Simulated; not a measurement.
# Simulated STM of Ir(110)-(1x2)-F, shortbridge site, part 2 of 3

Wanted: filled- and empty-state images of Ir(110)-(1x2)-F, shortbridge site.

Plane-wave DFT, PBE, built-in PAW (the session's first sound run).

So far, work function, upper face (eV): step 2 (relaxing the slab) 6.07.

### 3. Images and spectra

This step: plane-wave DFT, PBE, built-in PAW; Tersoff-Hamann images.

In the Tersoff-Hamann model the current follows the density of the states between the Fermi level and the bias, at the tip's place. That density is a faint tail, so the mesh is dense, empty bands are added and converged tightly, and narrow windows give the spectrum.

input.yaml reads:

```yaml
crystal:
  lattice:
    - [7.68, 0.0, 0.0]
    - [0.0, 2.7152900398, 0.0]
    - [0.0, 0.0, 23.9252425832]
  atoms:
    - { symbol: Ir, position: [0.0, 0.0, 0.3552733048] }
    - { symbol: Ir, position: [0.5, 0.0, 0.3552733048] }
    - { symbol: Ir, position: [0.25, 0.5, 0.4120186028] }
    - { symbol: Ir, position: [0.75, 0.5, 0.4120186028] }
    - { symbol: Ir, position: [0.0, 0.0, 0.4688406772] }
    - { symbol: Ir, position: [0.5, 0.0, 0.4673683318] }
    - { symbol: Ir, position: [0.2493210146, 0.5, 0.5284501152] }
    - { symbol: Ir, position: [0.7506789854, 0.5, 0.5284501152] }
    - { symbol: Ir, position: [0.0, 0.0, 0.5801856288] }
    - { symbol: Ir, position: [0.5, 0.0, 0.5771197709] }
    - { symbol: F, position: [0.0, 0.5, 0.6499529212] }
kpoints:
  mp_grid: { grid: [8, 22, 1] }
hamiltonian:
  xc: pbe
scf:
  occupations: { method: fermi_dirac, width: 0.05 }
  convergence: { dr2_threshold: 1.0e-09 }
  n_extra_bands: 23
efield:
  axis: 3
  dipole_correction: true
  ramp_position: 0.97
  ramp_width: 0.06
output:
  band_densities:
    - { e_range: [-0.3, 0] }
    - { e_range: [-1.0, 0] }
    - { e_range: [-2.0, 0] }
    - { e_range: [0, 0.3] }
    - { e_range: [0, 1.0] }
    - { e_range: [0, 2.0] }
    - { e_range: [-2.0, -1.8] }
    - { e_range: [-1.8, -1.6] }
    - { e_range: [-1.6, -1.4] }
    - { e_range: [-1.4, -1.2] }
    - { e_range: [-1.2, -1.0] }
    - { e_range: [-1.0, -0.8] }
    - { e_range: [-0.8, -0.6] }
    - { e_range: [-0.6, -0.4] }
    - { e_range: [-0.4, -0.2] }
    - { e_range: [-0.2, 0.0] }
    - { e_range: [0.0, 0.2] }
    - { e_range: [0.2, 0.4] }
    - { e_range: [0.4, 0.6] }
    - { e_range: [0.6, 0.8] }
    - { e_range: [0.8, 1.0] }
    - { e_range: [1.0, 1.2] }
    - { e_range: [1.2, 1.4] }
    - { e_range: [1.4, 1.6] }
    - { e_range: [1.6, 1.8] }
    - { e_range: [1.8, 2.0] }
  band_residual_tolerance: 0.0001
  dos: { projected: true, e_range: [-5, 4] }
  write_potential: true
  write_density: true
  volumetric_format: npy
basis:
  ecutwfc: "600 eV"
```

Started as:

```console
> dft run input.yaml --threads 4 --pin off --max-ram 6144MiB --backend cpu --events-out ev --progress --plain --runs-dir out
```

Numbers of over 12 decimals in the logs are rounded to 6 here.

What it wrote:

```text
[...]
Crystal: 11 atoms, lattice volume = 498.923 Å³
Basis set: ecut = 600 eV, 16711 PW (Γ)
Bands: 112, of which v1, the nominal top of the filled ones, is band 89 counted from 1 (88 counted from 0)
Symmetry: 4 space group operations
[...]
k-points: 60 of 176
[...]
SCF iter   1: F=—  HF=-120153.459992 eV  |F-HF|=—  |Δ(HF+E_count)|=         —  Δρ=7.26e-3  dr2=5.57e-1  ethr=1.77e-3  p=-0.110 e·Å  D=-4.01e-2 V/Å  ΔV_dip=0.96 eV  dr2_dipole=1.00e-1  V_vac-E_F(+/−)=5.77/4.81 eV  ⟨swp⟩=8.3  Hψ=29829  notcnv=0  defer=279
[...]
SCF iter  12: F=-120153.436331 eV  HF=-120153.436331 eV  |F-HF|=2.91e-10  |Δ(HF+E_count)|=   1.83e-9  Δρ=1.50e-7  dr2=2.82e-10  ethr=1.00e-12  p=-0.126 e·Å  D=-4.58e-2 V/Å  ΔV_dip=1.09 eV  dr2_dipole=3.12e-11  V_vac-E_F(+/−)=6.06/4.96 eV  ⟨swp⟩=22.3  Hψ=26394  notcnv=0
SCF 1 converged in 12 iterations: F = -120153.436331 eV  dr2 = 2.82e-10
[...]
NSCF: frozen V_eff on 13 k-points
efield: sawtooth ramp at fractional position 0.9700 (kept from the solve that this one continues, or follows in the run), width 0.0600; the density the first Hamiltonian is built on has a dipole p = -0.126 e·Å; the dipole correction subtracts the counter field D = -4.58e-2 V/Å, which shifts the + side's vacuum level by +1.09 eV against the − side's; the planar-averaged density in the ramp window peaks in size at 3.6e-7 e/Å³
WARN: The output density's exchange-correlation potential varies sharply where the density is thin. Do not read a vacuum level from v_tot or v_xc, or from such a field of the output density. On a cell that repeats whose density bears no net charge and no dipole along the vacuum's axis use v_es (v_loc + v_h of the components); under efield.dipole_correction with no amplitude use v_es + v_field, which holds any externa [...]
SCF converged after 12 iterations
Free energy (F): -120153.436331 eV
[...]
Internal energy: -120153.308428 eV  (E = F + TS)
E sigma→0 (E₀):  -120153.372380 eV
Entropy (-TS):   -0.127903 eV (-11.628 meV/atom)
Fermi energy:    3.522416 eV
Dipole field:    D = -0.045772 V/Å  (p = -0.126202 e·Å, saw-weighted, corrected)
Work function:   Φ+ = 6.0574 eV   Φ− = 4.9623 eV
[...]
--- Band table (eV; the first three rows and the last of 60) ---
  k-point 0: bands = [... 85 lower, 2.8193, 3.1777, 3.2104, 3.5437, 3.5856, 3.6794, 3.7025, 3.9705, ... 19 higher]
  k-point 1: bands = [... 85 lower, 2.8759, 3.1662, 3.2168, 3.2706, 3.4527, 3.6086, 3.6909, 3.7093, ... 19 higher]
  k-point 2: bands = [... 85 lower, 2.8178, 2.9949, 2.9974, 3.1577, 3.3620, 3.5142, 3.5372, 3.7501, ... 19 higher]
  k-point 59: bands = [... 85 lower, 3.8207, 3.9320, 4.0699, 4.4481, 4.5989, 4.6330, 4.6546, 4.7086, ... 19 higher]
--- Band densities, each state counted as filled ---
  window                                       electrons  max residual (eV)  cut levels
  e_range: [-0.3, 0]                            4.409091             3.2e-6           0
  e_range: [-1, 0]                             13.431818             3.2e-6           0
  e_range: [-2, 0]                             26.034091             3.2e-6           0
  e_range: [0, 0.3]                             4.193182             3.9e-5           0
  e_range: [0, 1]                              14.568182             4.9e-5           0
  e_range: [0, 2]                              20.159091             4.9e-5           0
  e_range: [-2, -1.8]                           2.647727             2.5e-6           0
  e_range: [-1.8, -1.6]                         2.227273             2.3e-6           0
  e_range: [-1.6, -1.4]                         2.284091             2.6e-6           0
  e_range: [-1.4, -1.2]                         2.431818             2.7e-6           0
  e_range: [-1.2, -1]                           3.011364             2.8e-6           0
  e_range: [-1, -0.8]                           2.397727             2.7e-6           0
  e_range: [-0.8, -0.6]                         2.715909             2.6e-6           0
  e_range: [-0.6, -0.4]                         2.829545             2.7e-6           0
  e_range: [-0.4, -0.2]                         2.147727             2.8e-6           0
  e_range: [-0.2, 0]                            3.340909             3.2e-6           0
  e_range: [0, 0.2]                             2.750000             3.9e-5           0
  e_range: [0.2, 0.4]                           2.772727             3.3e-5           0
  e_range: [0.4, 0.6]                           2.886364             4.9e-5           0
  e_range: [0.6, 0.8]                           2.920455             3.8e-5           0
  e_range: [0.8, 1]                             3.238636             3.7e-5           0
  e_range: [1, 1.2]                             2.636364             3.5e-5           0
  e_range: [1.2, 1.4]                           1.068182             3.0e-5           0
  e_range: [1.4, 1.6]                           0.806818             2.4e-5           0
  e_range: [1.6, 1.8]                           0.784091             2.5e-5           0
  e_range: [1.8, 2]                             0.295455             2.6e-5           0
```

Wall time 4.5 min (4 threads of Arm Neoverse V2, shared host); peak memory 5.9 GiB; 18 min of CPU time.

Reading the cycles: dr2 is the Hartree energy of the density residual (eV), the measure of convergence; HF is the Harris–Foulkes estimate of the energy, which meets the free energy F at convergence.

Numbers from this step:

```yaml
energy_at_zero_smearing: -120153.3724 eV
work_function_upper_face: 6.057 eV
work_function_lower_face: 4.962 eV
dipole_along_the_normal: -0.1262 e·Å
decay_constant_at_minus_0p3_v: 1.425 Å⁻¹
decay_constant_at_minus_1_v: 1.424 Å⁻¹
decay_constant_at_minus_2_v: 1.438 Å⁻¹
decay_constant_at_plus_0p3_v: 1.341 Å⁻¹
decay_constant_at_plus_1_v: 1.307 Å⁻¹
decay_constant_at_plus_2_v: 1.276 Å⁻¹
step_between_the_vacuum_levels: 1.095 eV
```

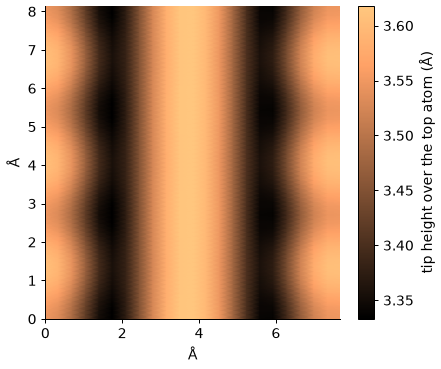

Tip height over the top atom over a1 and a2. Constant current at the density 6.641e-07 e/Å^3, sample bias +0.3 V. The cell is repeated, with its origin at the lower left corner.

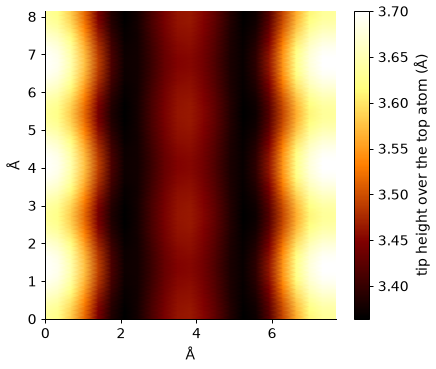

Tip height over the top atom over a1 and a2. Constant current at the density 3.172e-06 e/Å^3, sample bias +2 V. The cell is repeated, with its origin at the lower left corner.

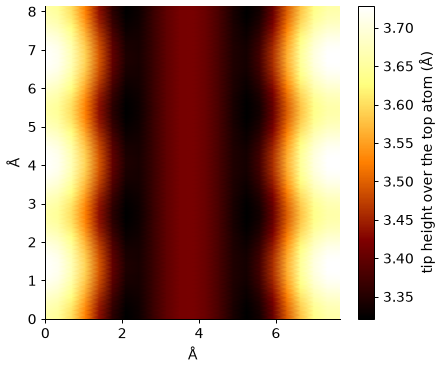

Tip height over the top atom over a1 and a2. Constant current at the density 2.411e-07 e/Å^3, sample bias -0.3 V. The cell is repeated, with its origin at the lower left corner.

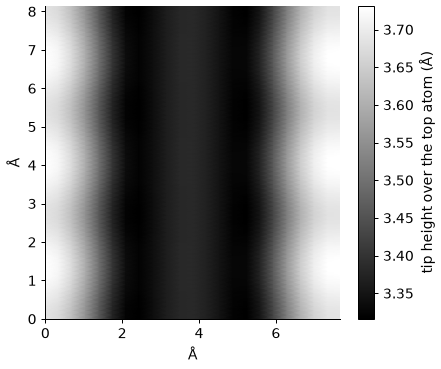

Tip height over the top atom over a1 and a2. Constant current at the density 9.791e-07 e/Å^3, sample bias -2 V. The cell is repeated, with its origin at the lower left corner.

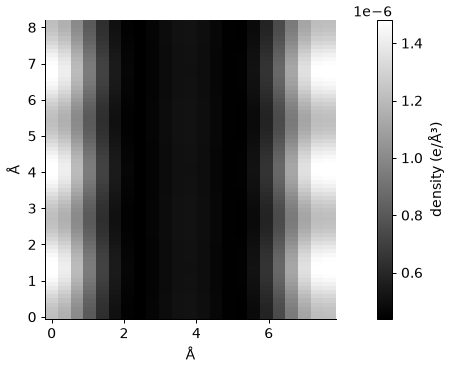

Density over a1 and a2. Constant height 3.5 Å over the top atom, sample bias -1 V. The cell is repeated, with its origin at the lower left corner.

Table of local density of states 4 A over the top atom by energy, zero at the Fermi level; values in e/(Å³ eV):

```
energy (eV)  mean over the cell  over F (atom 11)  over Ir (atom 9)
      -1.90              3.5e-8            4.7e-8            4.3e-8
      -1.70              2.4e-8            4.9e-8            4.9e-8
      -1.50              6.7e-8            1.4e-7            1.3e-7
      -1.30              5.5e-8            1.0e-7            9.4e-8
      -1.10              1.3e-7            2.3e-7            2.2e-7
      -0.90              1.0e-7            2.1e-7            1.9e-7
      -0.70              2.5e-7            4.2e-7            3.9e-7
      -0.50              1.6e-7            3.5e-7            3.0e-7
      -0.30              1.3e-7            2.6e-7            1.9e-7
      -0.10              2.1e-7            3.5e-7            3.1e-7
       0.10              4.8e-7            6.3e-7            5.3e-7
       0.30              6.0e-7            7.8e-7            7.0e-7
       0.50              4.1e-7            5.8e-7            4.4e-7
       0.70              3.7e-7            5.6e-7            4.8e-7
       0.90              7.1e-7            1.2e-6            1.1e-6
       1.10              7.5e-7            1.3e-6            1.2e-6
       1.30              4.0e-7            7.2e-7            6.3e-7
       1.50              2.7e-7            5.2e-7            4.3e-7
       1.70              2.8e-7            4.6e-7            3.7e-7
       1.90              1.4e-7            2.5e-7            2.1e-7
```

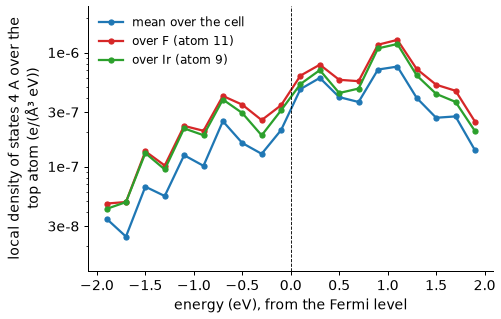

Local density of states 4 A over the top atom, plotted against energy.

States from 0 to 0.3 eV. Table of planar mean of the window's density by height over the top atom:

```
height over the top atom (Å)  planar mean of the window's density (e/Å³)
                        1.50                                      1.5e-4
                        1.75                                      7.6e-5
                        2.00                                      3.9e-5
                        2.25                                      2.0e-5
                        2.50                                      1.0e-5
                        2.75                                      5.1e-6
                        3.00                                      2.6e-6
                        3.25                                      1.3e-6
                        3.50                                      6.6e-7
                        3.75                                      3.4e-7
                        4.00                                      1.7e-7
                        4.25                                      8.9e-8
                        4.50                                      4.5e-8
                        4.75                                      2.3e-8
                        5.00                                      1.2e-8
                        5.25                                      6.3e-9
                        5.50                                      3.3e-9
                        5.75                                      1.7e-9
                        6.00                                     9.2e-10
                        6.25                                     5.0e-10
                        6.50                                     2.9e-10
                        6.75                                     1.8e-10
```

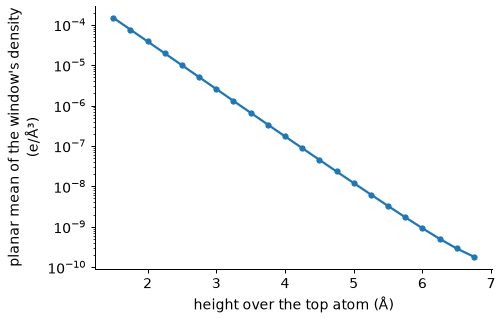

Planar mean of the window's density against height over the top atom.

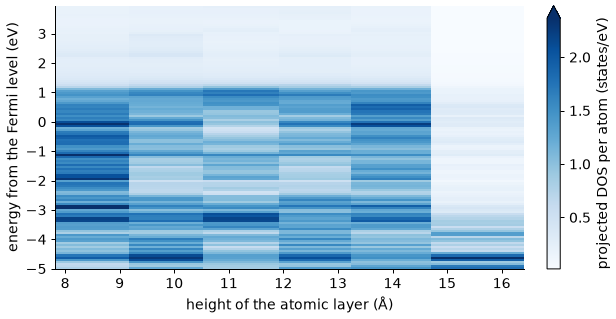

Projected DOS per atom over height of the atomic layer and energy from the Fermi level. Layers: Ir2 Ir2 Ir2 Ir2 Ir2 F from below.

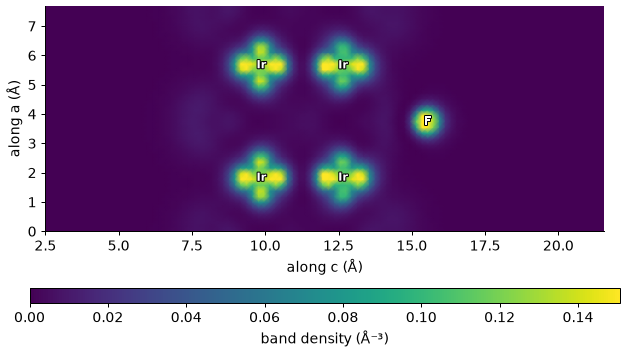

Band density in the ca plane at fractional y = 0.500, with atoms of Ir and F within 0.2 Å of it. The map starts off the cell's origin, so that atoms lie inside it. The far vacuum is left out of the map.

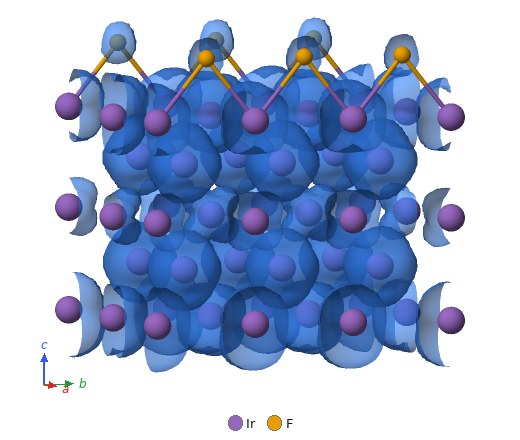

Surface of band density = 0.033 Å⁻³, which holds about 70 % of the integral of its size. 1×3×1 cells are drawn.

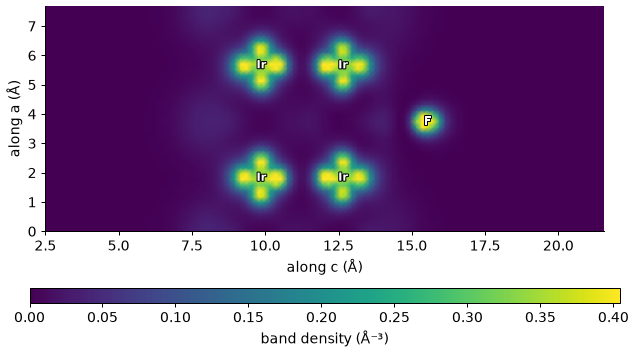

Band density in the ca plane at fractional y = 0.500, with atoms of Ir and F within 0.2 Å of it. The map starts off the cell's origin, so that atoms lie inside it. The far vacuum is left out of the map.

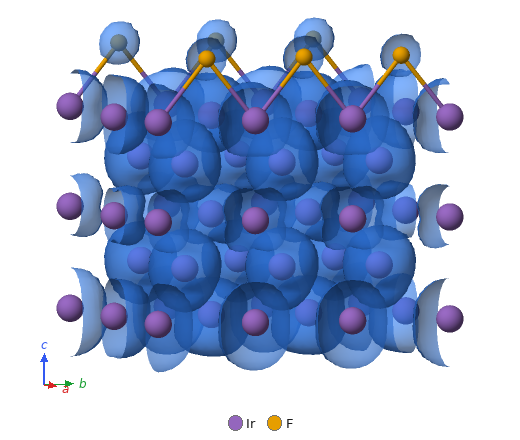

Surface of band density = 0.089 Å⁻³, which holds about 70 % of the integral of its size. 1×3×1 cells are drawn.

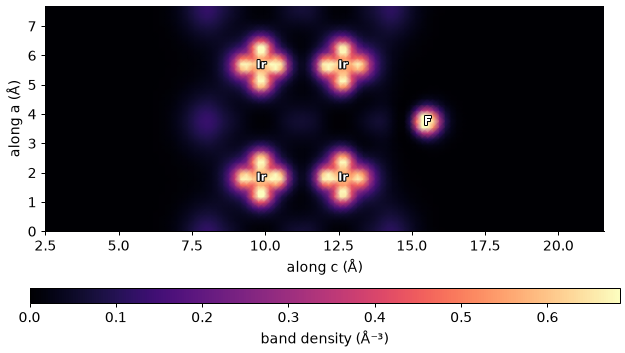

Band density in the ca plane at fractional y = 0.500, with atoms of Ir and F within 0.2 Å of it. The map starts off the cell's origin, so that atoms lie inside it. The far vacuum is left out of the map.

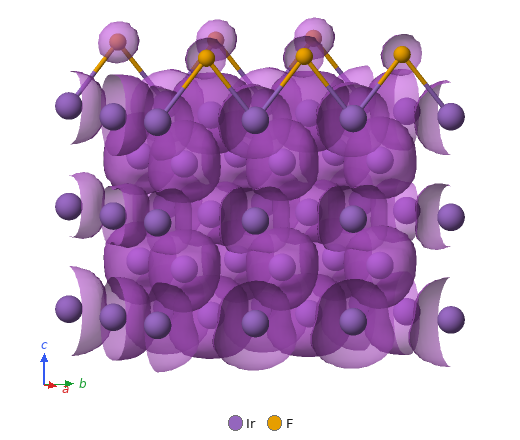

Surface of band density = 0.16 Å⁻³, which holds about 70 % of the integral of its size. 1×3×1 cells are drawn.

By hand: a state at energy E under a flat barrier decays with κ = 0.512 √(barrier in eV) Å⁻¹. For the window at +0.3 V the mean barrier is 6.06 − (+0.15) = 5.91 eV, so κ = 1.25 Å⁻¹ for states at the zone centre; the fit gives 1.34 Å⁻¹. It is larger, as for states with momentum along the surface, which decay faster.

Over the biases and setpoints the corrugation runs from 0.29 to 0.42 Å.

### 4. Another functional: hamiltonian.xc = "lda"

This step: plane-wave DFT, LDA, built-in PAW; Tersoff-Hamann images, but for the change named below.

The geometry is kept and the functional is LDA; other changes against the main runs: but for the change named below files.

input.yaml, the sections that differ from step 3:

```yaml
hamiltonian:
  xc: lda
output:
  band_densities: [{ e_range: [-1.0, 0] }, { e_range: [0, 1.0] }]
  write_potential: true
  write_density: true
  volumetric_format: npy
# crystal, kpoints, scf, efield, basis: as in step 3
```

What it wrote:

```text
[...]
Crystal: 11 atoms, lattice volume = 498.923 Å³
Basis set: ecut = 600 eV, 16711 PW (Γ)
Bands: 112, of which v1, the nominal top of the filled ones, is band 89 counted from 1 (88 counted from 0)
Symmetry: 4 space group operations
[...]
k-points: 60 of 176
[...]
SCF iter   1: F=—  HF=-117417.783370 eV  |F-HF|=—  |Δ(HF+E_count)|=         —  Δρ=9.10e-3  dr2=7.17e-1  ethr=1.77e-3  p=-0.110 e·Å  D=-4.01e-2 V/Å  ΔV_dip=0.96 eV  dr2_dipole=1.38e-1  V_vac-E_F(+/−)=6.11/5.15 eV  ⟨swp⟩=8.4  Hψ=29845  notcnv=0  defer=300
[...]
SCF iter  12: F=-117417.724025 eV  HF=-117417.724025 eV  |F-HF|=1.30e-9  |Δ(HF+E_count)|=   1.19e-8  Δρ=2.67e-7  dr2=6.00e-10  ethr=1.00e-12  p=-0.126 e·Å  D=-4.56e-2 V/Å  ΔV_dip=1.09 eV  dr2_dipole=6.08e-12  V_vac-E_F(+/−)=6.41/5.32 eV  ⟨swp⟩=16.0  Hψ=32085  notcnv=0
SCF 1 converged in 12 iterations: F = -117417.724025 eV  dr2 = 6.00e-10
[...]
SCF converged after 12 iterations
Free energy (F): -117417.724025 eV
[...]
Internal energy: -117417.594573 eV  (E = F + TS)
E sigma→0 (E₀):  -117417.659299 eV
Entropy (-TS):   -0.129451 eV (-11.768 meV/atom)
Fermi energy:    3.162806 eV
Dipole field:    D = -0.045600 V/Å  (p = -0.125729 e·Å, saw-weighted, corrected)
Work function:   Φ+ = 6.4149 eV   Φ− = 5.3239 eV
[...]
--- Band table (eV; the first three rows and the last of 60) ---
  k-point 0: bands = [... 85 lower, 2.4566, 2.8227, 2.8495, 3.1717, 3.2350, 3.3219, 3.3277, 3.6203, ... 19 higher]
  k-point 1: bands = [... 85 lower, 2.5145, 2.8098, 2.8551, 2.9058, 3.1021, 3.2484, 3.3194, 3.3501, ... 19 higher]
  k-point 2: bands = [... 85 lower, 2.4526, 2.6235, 2.6402, 2.8038, 3.0002, 3.1500, 3.1808, 3.3733, ... 19 higher]
  k-point 59: bands = [... 85 lower, 3.4591, 3.5757, 3.7024, 4.0923, 4.2208, 4.2653, 4.2913, 4.3410, ... 19 higher]
--- Band densities, each state counted as filled ---
  window                                       electrons  max residual (eV)  cut levels
  e_range: [-1, 0]                             13.409091             3.4e-6           0
  e_range: [0, 1]                              14.784091             5.0e-4           0
```

Wall time 3.5 min (4 threads); peak memory 5.9 GiB; 14 min of CPU time.

Numbers from this step:

| Property | Result |
| --- | --- |
| energy at zero smearing | -117417.6593 eV |
| work function, upper face | 6.415 eV |
| work function, lower face | 5.324 eV |
| dipole along the normal | -0.1257 e·Å |
| decay constant at -1 V | 1.462 Å⁻¹ |
| decay constant at +1 V | 1.344 Å⁻¹ |
| step between the vacuum levels | 1.091 eV |

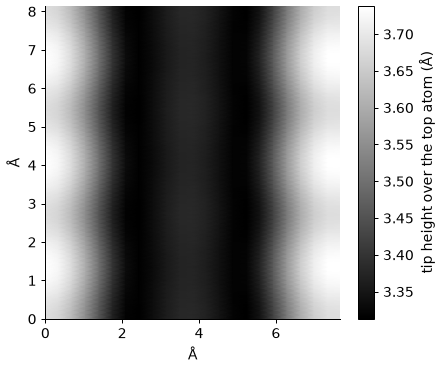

Tip height over the top atom over a1 and a2. Constant current at the density 5.646e-07 e/Å^3, sample bias -1 V. The cell is repeated, with its origin at the lower left corner.

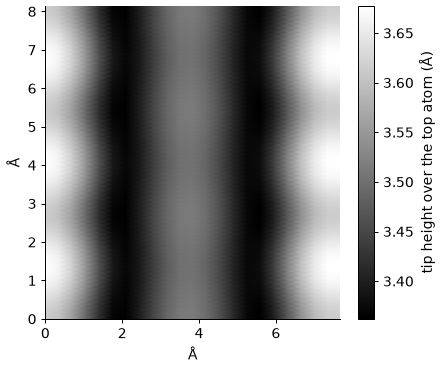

Tip height over the top atom over a1 and a2. Constant current at the density 1.495e-06 e/Å^3, sample bias +1 V. The cell is repeated, with its origin at the lower left corner.

The work function comes to 6.41 eV, +0.36 eV from the first level.

[end of part 2 of 3]

[Logs are printed without paths, hosts, clocks, repeated set-up lines and the standing remarks that a program may print on its own settings, such as how far it seeks lower states.]

[Hosts, paths, dates, database ids (printed as entryN), source tags and the programs' standing remarks are cut or masked in the printed files.]
